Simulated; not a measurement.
**Run report: Mc, atomic calculation**

- system: atomic moscovium (Mc) in the configuration [Rn] 5f14 6d10 7s2 7p3 (7p: 2.625 up, 0.375 down).
- method: scalar-relativistic Kohn-Sham, PBE, spin-polarised, spherical densities, finite nucleus (the in-house radial solver)

Results in brief:

- outcome: converged
- total energy: −50426.5602 hartree
- kinetic energy: 68430.8631 hartree
- electron–nucleus energy: −135892.8835 hartree
- Hartree energy: 17754.0789 hartree
- exchange–correlation energy: −718.618644 hartree
- radius at density 0.001 e/bohr³: 4.90 bohr
- SCF iterations: 15
- hardware: 1 CPU thread, shared host

Input:
```
Z 115
configuration [Rn] 5f14 6d10 7s2 7p2.625 7p0.375
relativity scalar-relativistic
functional pbe,pbe
spin polarised
nucleus finite rms 6.1036 fm
c 137.035999084
```

Energies in input and log are in hartree, lengths in bohr (the nuclear radius in fm).

The program's output:
```
1s      1   1.0000       -7601.71862699
2s      1   1.0000       -1568.98708534
2p      1   3.0000       -1154.63010443
3s      1   1.0000        -423.48524622
3p      1   3.0000        -313.39057882
3d      1   5.0000        -250.32287852
4s      1   1.0000        -122.79218547
4p      1   3.0000         -87.22042592
4d      1   5.0000         -63.25831069
4f      1   7.0000         -41.52640734
5s      1   1.0000         -32.85469025
5p      1   3.0000         -20.93653484
5d      1   5.0000         -12.11589722
5f      1   7.0000          -4.11014569
6s      1   1.0000          -6.48005381
6p      1   3.0000          -3.15204190
6d      1   5.0000          -0.79856323
7s      1   1.0000          -0.68823953
7p      1   2.6250          -0.17268206
1s      2   1.0000       -7601.71800881
2s      2   1.0000       -1568.98686312
2p      2   3.0000       -1154.62974393
3s      2   1.0000        -423.48490807
3p      2   3.0000        -313.39024613
3d      2   5.0000        -250.32260574
4s      2   1.0000        -122.79175528
4p      2   3.0000         -87.21997708
4d      2   5.0000         -63.25784992
4f      2   7.0000         -41.52596896
5s      2   1.0000         -32.85386082
5p      2   3.0000         -20.93578899
5d      2   5.0000         -12.11493174
5f      2   7.0000          -4.10879412
6s      2   1.0000          -6.47782712
6p      2   3.0000          -3.15020417
6d      2   5.0000          -0.78911540
7s      2   1.0000          -0.65793321
7p      2   0.3750          -0.12770119
Etot -50426.56018668563
Ekin 68430.86310835436
Encl -135892.88351907372
Eh 17754.07886833058
Exc -718.6186442968519
err 1.985637713948628e-09
it 15
```

Orbitals:

| orbital | occupation | energy (eV) | ⟨r⟩ (bohr) | outer maximum (bohr) |
| --- | --- | --- | --- | --- |
| 1s up | 1 | −206853.3 | 0.009300 | 0.00488 |
| 1s down | 1 | −206853.3 | 0.009300 | 0.00488 |
| 2s up | 1 | −42694.3 | 0.03910 | 0.0325 |
| 2s down | 1 | −42694.3 | 0.03910 | 0.0325 |
| 2p up | 3 | −31419.1 | 0.04012 | 0.0307 |
| 2p down | 3 | −31419.1 | 0.04012 | 0.0307 |
| 3s up | 1 | −11523.6 | 0.1025 | 0.0946 |
| 3s down | 1 | −11523.6 | 0.1025 | 0.0946 |
| 3p up | 3 | −8527.8 | 0.1131 | 0.104 |
| 3p down | 3 | −8527.8 | 0.1131 | 0.104 |
| 3d up | 5 | −6811.6 | 0.1048 | 0.0866 |
| 3d down | 5 | −6811.6 | 0.1048 | 0.0866 |
| 4s up | 1 | −3341.3 | 0.2186 | 0.210 |
| 4s down | 1 | −3341.3 | 0.2186 | 0.210 |
| 4p up | 3 | −2373.4 | 0.2478 | 0.238 |
| 4p down | 3 | −2373.4 | 0.2478 | 0.238 |
| 4d up | 5 | −1721.3 | 0.2562 | 0.241 |
| 4d down | 5 | −1721.3 | 0.2562 | 0.241 |
| 4f up | 7 | −1130.0 | 0.2425 | 0.202 |
| 4f down | 7 | −1130.0 | 0.2425 | 0.202 |
| 5s up | 1 | −894.022 | 0.4293 | 0.417 |
| 5s down | 1 | −893.999 | 0.4293 | 0.417 |
| 5p up | 3 | −569.712 | 0.5004 | 0.482 |
| 5p down | 3 | −569.692 | 0.5004 | 0.482 |
| 5d up | 5 | −329.690 | 0.5623 | 0.529 |
| 5d down | 5 | −329.664 | 0.5622 | 0.529 |
| 6s up | 1 | −176.331 | 0.8616 | 0.817 |
| 6s down | 1 | −176.271 | 0.8616 | 0.817 |
| 5f up | 7 | −111.843 | 0.6557 | 0.577 |
| 5f down | 7 | −111.806 | 0.6557 | 0.577 |
| 6p up | 3 | −85.771 | 1.077 | 0.994 |
| 6p down | 3 | −85.721 | 1.077 | 0.994 |
| 6d up | 5 | −21.730 | 1.476 | 1.25 |
| 6d down | 5 | −21.473 | 1.463 | 1.25 |
| 7s up | 1 | −18.728 | 2.067 | 1.81 |
| 7s down | 1 | −17.903 | 2.042 | 1.80 |
| 7p up | 2.625 | −4.699 | 3.248 | 2.66 |
| 7p down | 0.375 | −3.475 | 3.325 | 2.64 |

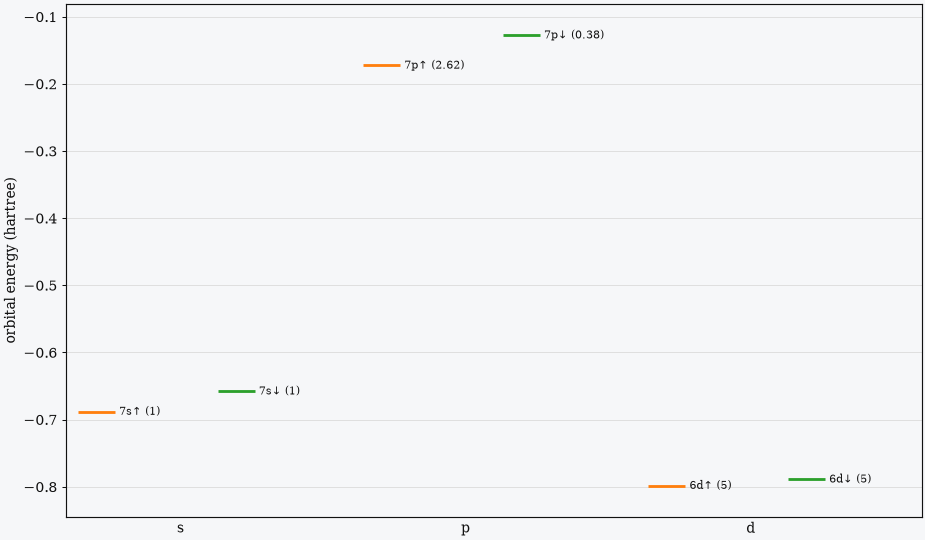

**Figure 1.** The outer levels are drawn (occupations in brackets, up spins at the left of each column and down spins at the right). The highest occupied level is 7p down at −0.128 hartree. The highest 4 occupied levels, from the top down, are 7p down (−0.128 hartree), 7p up (−0.173 hartree), 7s down (−0.658 hartree), 7s up (−0.688 hartree). The largest exchange splitting (down less up) among the shells drawn in both spins is that of 7p, 0.0450 hartree.

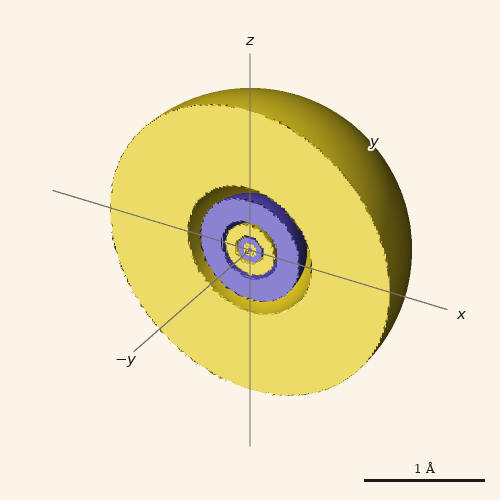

**Figure 2.** One occupied orbital of down spin is shown. The surface of constant |ψ| that holds about 80 % of the electron is drawn, yellow where ψ is positive and blue where it is negative, with the half in front of the xz plane cut away and the cut face painted. The radial function comes from the spherical calculation and is multiplied by a real spherical harmonic; the overall sign is chosen so that the largest lobe of P(r) is positive; at the scalar-relativistic level it is the large component. It is 7s of down spin. It has no angular node and 6 radial nodes, at r = 0.00943, 0.0422, 0.111, 0.238, 0.480 and 1.01 bohr; only the outer 3 can be made out at this scale. The outermost maximum of P² lies at 1.80 bohr, ⟨r⟩ = 2.04 bohr, 90 % of the charge lies within 2.94 bohr, and the eigenvalue is −17.9 eV, with 1 electron in the shell for this spin.

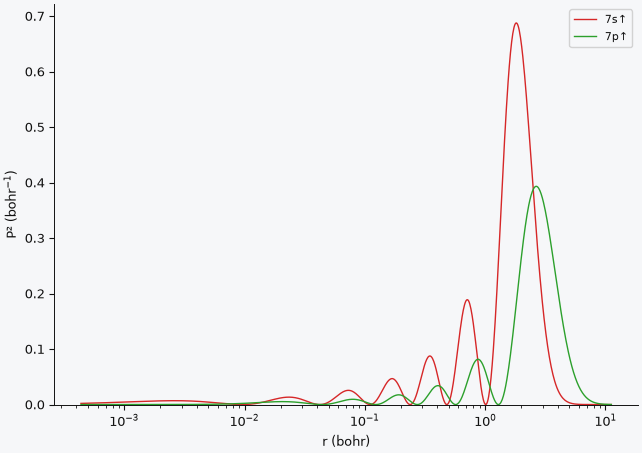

**Figure 3.** The radial probability densities P² of 7p up and 7s up. 7s up: outer maximum at 1.81 bohr, ⟨r⟩ = 2.07 bohr, 6 nodes, eigenvalue −18.7 eV; 7p up: outer maximum at 2.66 bohr, ⟨r⟩ = 3.25 bohr, 5 nodes, eigenvalue −4.70 eV.

The run behind this took 0.42 s (wall time) on one thread (processor not recorded).
